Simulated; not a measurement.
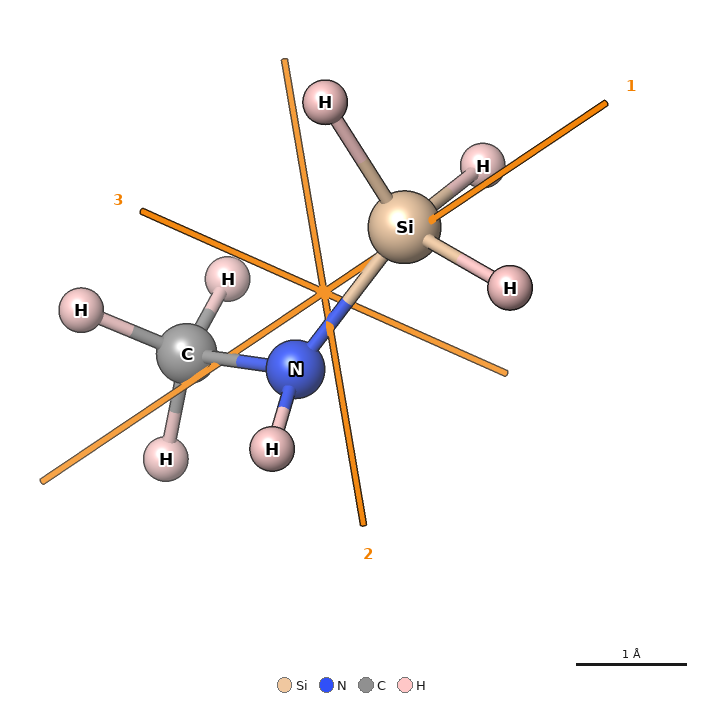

The three principal axes of inertia are drawn and numbered. Depth is shown by fading: the farther an atom, the more it takes the colour of the background. The computed structure is the end point of a PBE0-D4/def2-TZVP optimisation. Masses are those of the most abundant isotopes; constants are for the rigid equilibrium geometry.

Which line is the a axis (least moment of inertia), which b and which c?

a is line 1, b is line 2, c is line 3; the moments are 16.9, 96.4, 104 u Å².

Classify the rotor and give the rotational constants (cm⁻¹).

An asymmetric top (C1): A = 0.997, B = 0.175, C = 0.162 cm⁻¹. Ray's parameter κ is −0.97, close to the prolate limit.

Cost: the PBE0-D4/def2-TZVP relaxation behind this (10 atoms in its input) took 32 s on 4 threads of Intel Xeon at 2.5 GHz. The host was shared, so the time is rough. The program was a development build.
